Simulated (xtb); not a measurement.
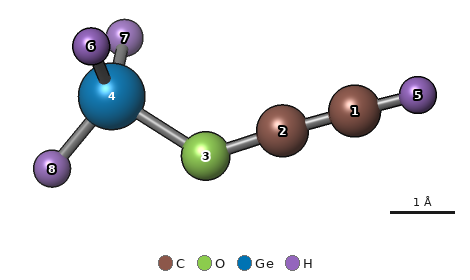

The input geometry (ball-and-stick view, seen at a tilt; atoms are numbered from 1 in the order of the input). Sticks mark near contacts. Bond lengths as drawn: C–C 1.20 Å, C–H 1.05 Å, C–O 1.30 Å, Ge–H 1.49 to 1.50 Å and Ge–O 1.76 Å.

**C2H4GeO: geometry relaxation (part 1 of 3)**

- system: C2H4GeO, SMILES C#C[O][GeH3]
- method: GFN2-xTB, ALPB solvent methanol (xtb 6.7.1 later snapshot)

Some settings of this run were made unusual or wrong on purpose. The geometry comes from this level: GFN2-xTB.

### Input (start.xyz)
```
8

C      1.96261000     1.34742000     0.25691000
C      1.17529000     0.44922000     0.32871000
O      0.36763000    -0.55797000     0.43020000
Ge    -1.26104000    -0.78298000    -0.20654000
H      2.66038000     2.12447000     0.21315000
H     -2.16939000     0.26134000     0.37704000
H     -1.22483000    -0.68198000    -1.70498000
H     -1.51064000    -2.15952000     0.30551000
```

### File .CHRG
```
0
```

### File .UHF
```
0
```

Run on 1 thread of Arm Neoverse V2, 112 GiB of memory available, shared host.

Command:
```bash
xtb start.xyz --alpb methanol --acc 300 --gfn 2 --ohess | tee run.log
```

### The program's output
```
* xtb version 6.7.1
   ID    Z sym.   atoms
    1    6 C      1, 2
    2    8 O      3
    3   32 Ge     4
    4    1 H      5-8

           -------------------------------------------------
          |                Calculation Setup                |
           -------------------------------------------------

          program call               : xtb start.xyz --alpb methanol --acc 300 --gfn 2 --ohess
          coordinate file            : start.xyz
          omp threads                :                     1

           -------------------------------------------------
          |                 G F N 2 - x T B                 |
           -------------------------------------------------

      * Hamiltonian:
        H0-scaling (s, p, d)           1.850000    2.230000    2.230000
        zeta-weighting                 0.500000
      * Dispersion:
        s8                             2.700000
        a1                             0.520000
        a2                             5.000000
        s9                             5.000000
      * Repulsion:
        kExp                           1.500000    1.000000
        rExp                           1.000000
      * Coulomb:
        alpha                          2.000000
        third order                    shell-resolved
        anisotropic                    true
        a3                             3.000000
        a5                             4.000000
        cn-shift                       1.200000
        cn-exp                         4.000000
        max-rad                        5.000000

      * Solvation model:               ALPB
        Solvent                        methanol
        Parameter file                 internal GFN2-xTB/ALPB
        Dielectric constant                3.2700E+01
        Reference state                gsolv [1 M gas/solution]
        Free energy shift                  3.9449E-03 Eh       2.4755E+00 kcal/mol
        Temperature                        2.9815E+02 K
        Density                            7.9200E-01 kg/L
        Solvent mass                       3.2040E+01 g/mol
        Interaction kernel             P16
        Born radius scaling (c1)           1.6600E+00
        Born radii integrator          GBOBC
        Born offset                        0.0000E+00 a0       0.0000E+00 AA
        H-bond correction              true
        Ion screening                  false
        Surface tension                    1.0000E-05 Eh       1.5569E+01 dyn/cm
        Grid points                               230 per atom

          ...................................................
          :                      SETUP                      :
          :.................................................:
          :  # basis functions                  26          :
          :  # atomic orbitals                  25          :
          :  # shells                           13          :
          :  # electrons                        22          :
          :  max. iterations                   250          :
          :  Hamiltonian                  GFN2-xTB          :
          :  restarted?                      false          :
          :  GBSA solvation                   true          :
          :  PC potential                    false          :
          :  electronic temp.          300.0000000     K    :
          :  accuracy                  300.0000000          :
          :  -> integral cutoff          0.2000000E+02      :
          :  -> integral neglect         0.3000000E-05      :
          :  -> SCF convergence          0.3000000E-03 Eh   :
          :  -> wf. convergence          0.3000000E-01 e    :
          :  Broyden damping             0.4000000          :
          :  net charge                          0          :
          :  unpaired electrons                  0          :
          ...................................................

 iter      E             dE          RMSdq      gap      omega  full diag
   1    -12.3898804 -0.123899E+02  0.734E+00    5.07       0.0  T
   2    -12.4094356 -0.195552E-01  0.690E+00    6.51       1.0  T
   3    -12.4359834 -0.265478E-01  0.359E+00    6.08       1.0  T
   4    -12.4348652  0.111817E-02  0.772E-01    6.09       1.0  T
   5    -12.4375057 -0.264051E-02  0.341E-01    6.18       1.0  T
   6    -12.4374713  0.344412E-04  0.229E-01    6.14       1.0  T
   7    -12.4375464 -0.750510E-04  0.509E-02    6.18       1.0  T

   *** convergence criteria satisfied after 7 iterations ***

         #    Occupation            Energy/Eh            Energy/eV
      -------------------------------------------------------------
         1        2.0000           -0.7145010             -19.4426
       ...           ...                  ...                  ...
         5        2.0000           -0.5355385             -14.5727
         6        2.0000           -0.5303079             -14.4304
         7        2.0000           -0.4928344             -13.4107
         8        2.0000           -0.4537572             -12.3474
         9        2.0000           -0.4533778             -12.3370
        10        2.0000           -0.3975892             -10.8190
        11        2.0000           -0.3919195             -10.6647 (HOMO)
        12                         -0.1649007              -4.4872 (LUMO)
        13                         -0.1485988              -4.0436
        14                         -0.1329772              -3.6185
        15                         -0.1136182              -3.0917
        16                         -0.0988673              -2.6903
       ...                                ...                  ...
        25                          1.4998132              40.8120
      -------------------------------------------------------------
                  HL-Gap            0.2270187 Eh            6.1775 eV
             Fermi-level           -0.2784101 Eh           -7.5759 eV

 SCC (total)                   0 d,  0 h,  0 min,  0.002 sec
 SCC setup                      ...        0 min,  0.000 sec (  5.543%)
 Dispersion                     ...        0 min,  0.000 sec (  1.017%)
 classical contributions        ...        0 min,  0.000 sec (  0.206%)
 integral evaluation            ...        0 min,  0.000 sec ( 15.793%)
 iterations                     ...        0 min,  0.001 sec ( 48.223%)
 molecular gradient             ...        0 min,  0.001 sec ( 27.231%)
 printout                       ...        0 min,  0.000 sec (  1.664%)

         :::::::::::::::::::::::::::::::::::::::::::::::::::::
         ::                     SUMMARY                     ::
         :::::::::::::::::::::::::::::::::::::::::::::::::::::
         :: total energy             -12.258519737895 Eh    ::
         :: w/o Gsasa/hb/shift       -12.251965695087 Eh    ::
         :: gradient norm              0.006426056049 Eh/a0 ::
         :: HOMO-LUMO gap              6.177494516342 eV    ::
         ::.................................................::
         :: SCC energy               -12.437546578317 Eh    ::
         :: -> isotropic ES            0.012783039274 Eh    ::
         :: -> anisotropic ES          0.003421363307 Eh    ::
         :: -> anisotropic XC          0.006598998277 Eh    ::
         :: -> dispersion             -0.003739921430 Eh    ::
         :: -> Gsolv                  -0.008521632567 Eh    ::
         ::    -> Gelec               -0.001967589759 Eh    ::
         ::    -> Gsasa               -0.010155070936 Eh    ::
         ::    -> Ghb                 -0.000343891688 Eh    ::
         ::    -> Gshift               0.003944919816 Eh    ::
         :: repulsion energy           0.179026840422 Eh    ::
         :: add. restraining           0.000000000000 Eh    ::
         :: total charge              -0.000000000000 e     ::
         :::::::::::::::::::::::::::::::::::::::::::::::::::::

      -----------------------------------------------------------
     |                   =====================                   |
     |                        A N C O P T                        |
     |                   =====================                   |
     |               Approximate Normal Coordinate               |
     |                Rational Function Optimizer                |
      -----------------------------------------------------------

          ...................................................
          :                      SETUP                      :
          :.................................................:
          :   optimization level            normal          :
          :   max. optcycles                   200          :
          :   ANC micro-cycles                  20          :
          :   degrees of freedom                18          :
          :.................................................:
          :   RF solver                   davidson          :
          :   write xtbopt.log                true          :
          :   linear?                        false          :
          :   energy convergence         0.5000000E-05 Eh   :
          :   grad. convergence          0.1000000E-02 Eh/α :
          :   maximum RF displ.          1.0000000          :
          :   Hlow (freq-cutoff)         0.1000000E-01      :
          :   Hmax (freq-cutoff)         5.0000000          :
          :   S6 in model hess.         20.0000000          :
          ...................................................

generating ANC from exact Hessian ...
Using Lindh-Hessian (1995)
 Shifting diagonal of input Hessian by    9.7440871162312679E-003
 Lowest  eigenvalues of input Hessian
    0.000000    0.000000    0.000000    0.000000    0.000000    0.000000
    0.010000    0.010385    0.018459    0.022153    0.026802    0.029193
    0.031977    0.051146    0.070687    0.203824    0.300849    0.414938
 Highest eigenvalues
    0.524617    0.569606    0.783647    1.065348    1.416816    2.790138

........................................................................
.............................. CYCLE    1 ..............................
........................................................................

 iter      E             dE          RMSdq      gap      omega  full diag
   1    -12.4375466 -0.124375E+02  0.262E-02    6.17       0.0  T
   2    -12.4375468 -0.180882E-06  0.842E-03    6.18       4.2  T
   3    -12.4375467  0.609340E-07  0.133E-02    6.17       2.7  T
     SCC iter.                  ...        0 min,  0.001 sec
     gradient                   ...        0 min,  0.001 sec
 * total energy  :   -12.2585201 Eh     change       -0.3473902E-06 Eh
   gradient norm :     0.0063348 Eh/α   predicted     0.0000000E+00 (-100.00%)
   displ. norm   :     0.0370018 α      lambda       -0.1005878E-03
   maximum displ.:     0.0272428 α      in ANC's #7, #9, #4, ...

........................................................................
.............................. CYCLE    2 ..............................
........................................................................

 iter      E             dE          RMSdq      gap      omega  full diag
   1    -12.4370038 -0.124370E+02  0.192E-01    6.12       0.0  T
   2    -12.4370056 -0.178495E-05  0.102E-01    6.11       1.0  T
   3    -12.4370013  0.432589E-05  0.431E-02    6.11       1.0  T
     SCC iter.                  ...        0 min,  0.000 sec
     gradient                   ...        0 min,  0.001 sec
 * total energy  :   -12.2585783 Eh     change       -0.5818325E-04 Eh
   gradient norm :     0.0042154 Eh/α   predicted    -0.5036288E-04 ( -13.44%)
   displ. norm   :     0.0200160 α      lambda       -0.4114996E-04
   maximum displ.:     0.0109777 α      in ANC's #1, #9, #4, ...

........................................................................
.............................. CYCLE    3 ..............................
........................................................................

 iter      E             dE          RMSdq      gap      omega  full diag
   1    -12.4369867 -0.124370E+02  0.729E-02    6.07       0.0  T
   2    -12.4369877 -0.104286E-05  0.400E-02    6.06       1.0  T
   3    -12.4369871  0.600196E-06  0.145E-02    6.06       2.4  T
     SCC iter.                  ...        0 min,  0.000 sec
     gradient                   ...        0 min,  0.001 sec
 * total energy  :   -12.2586061 Eh     change       -0.2782322E-04 Eh
   gradient norm :     0.0027987 Eh/α   predicted    -0.2058461E-04 ( -26.02%)
   displ. norm   :     0.0318722 α      lambda       -0.3128760E-04
   maximum displ.:     0.0222161 α      in ANC's #1, #3, #7, ...

........................................................................
.............................. CYCLE    4 ..............................
........................................................................

 iter      E             dE          RMSdq      gap      omega  full diag
   1    -12.4369994 -0.124370E+02  0.680E-02    6.02       0.0  T
   2    -12.4370000 -0.570967E-06  0.428E-02    6.02       1.0  T
   3    -12.4369984  0.154981E-05  0.173E-02    6.02       2.0  T
     SCC iter.                  ...        0 min,  0.000 sec
     gradient                   ...        0 min,  0.001 sec
 * total energy  :   -12.2586130 Eh     change       -0.6883367E-05 Eh
   gradient norm :     0.0010906 Eh/α   predicted    -0.1566134E-04 ( 127.52%)
   displ. norm   :     0.0247566 α      lambda       -0.1167568E-04
   maximum displ.:     0.0187779 α      in ANC's #1, #4, #6, ...

........................................................................
.............................. CYCLE    5 ..............................
........................................................................

 iter      E             dE          RMSdq      gap      omega  full diag
   1    -12.4369755 -0.124370E+02  0.706E-02    6.03       0.0  T
   2    -12.4369757 -0.235622E-06  0.403E-02    6.03       1.0  T
   3    -12.4369727  0.301365E-05  0.282E-02    6.03       1.3  T
     SCC iter.                  ...        0 min,  0.000 sec
     gradient                   ...        0 min,  0.001 sec
 * total energy  :   -12.2586154 Eh     change       -0.2401925E-05 Eh
   gradient norm :     0.0006696 Eh/α   predicted    -0.5839544E-05 ( 143.12%)
   displ. norm   :     0.0124389 α      lambda       -0.2457192E-05
   maximum displ.:     0.0087988 α      in ANC's #2, #1, #5, ...

   *** GEOMETRY OPTIMIZATION CONVERGED AFTER 5 ITERATIONS ***

------------------------------------------------------------------------
 total energy gain   :        -0.0000956 Eh       -0.0600 kcal/mol
 total RMSD          :         0.0163081 a0        0.0086 Å
 total power (kW/mol):        -0.0502201 (step)  -31.6671 (real)
------------------------------------------------------------------------

 ANCopt (total)                0 d,  0 h,  0 min,  0.008 sec
 optimizer setup                ...        0 min,  0.000 sec (  0.380%)
 model hessian                  ...        0 min,  0.000 sec (  1.455%)
 ANC generation                 ...        0 min,  0.000 sec (  0.779%)
 coordinate transformation      ...        0 min,  0.000 sec (  0.145%)
 single point calculation       ...        0 min,  0.007 sec ( 91.846%)
 optimization log               ...        0 min,  0.000 sec (  1.776%)
 hessian update                 ...        0 min,  0.000 sec (  0.147%)
 rational function              ...        0 min,  0.000 sec (  2.189%)

================
 final structure:
================
8
 xtb: 6.7.1
C            1.96304889213235        1.35149443020290        0.26228496857954
C            1.17794256759855        0.45007262060941        0.32849852885779
O            0.36669357418845       -0.55370278208064        0.42547852158767
Ge          -1.27740636410680       -0.78667862676393       -0.21280799160523
H            2.66728690265517        2.12285685081194        0.21368672880548
H           -2.16978687655718        0.26330742870245        0.38169058726987
H           -1.22384590643091       -0.68546548354321       -1.70912268346766
H           -1.50392278947962       -2.16188443793891        0.31029133997254

 Bond Distances (Angstroems)
 ---------------------------
C1-C2=1.1972         C1-H5=1.0456         C2-C1=1.1972         C2-O3=1.2943         O3-C2=1.2943         O3-Ge4=1.7790
Ge4-O3=1.7790        Ge4-H6=1.5007        Ge4-H7=1.5007        Ge4-H8=1.4887        H5-C1=1.0456         H6-Ge4=1.5007
H7-Ge4=1.5007        H8-Ge4=1.4887
 C  H  Rav=1.0456 sigma=0.0000  Rmin=1.0456  Rmax=1.0456     1
 C  C  Rav=1.1972 sigma=0.0000  Rmin=1.1972  Rmax=1.1972     1
 O  C  Rav=1.2943 sigma=0.0000  Rmin=1.2943  Rmax=1.2943     1
 Ge H  Rav=1.4967 sigma=0.0057  Rmin=1.4887  Rmax=1.5007     3
 Ge O  Rav=1.7790 sigma=0.0000  Rmin=1.7790  Rmax=1.7790     1

 selected bond angles (degree)
 --------------------
H5-C1-C2=178.57                O3-C2-C1=177.61                Ge4-O3-C2=130.84               H6-Ge4-O3=108.41
H7-Ge4-O3=108.42               H7-Ge4-H6=111.65               H8-Ge4-O3= 97.79               H8-Ge4-H6=114.62
H8-Ge4-H7=114.71

 selected dihedral angles (degree)
```

The xtb run behind this (8 atoms in its input) needed 0.11 s of wall time on one thread of Arm Neoverse V2. The machine was shared with other jobs.
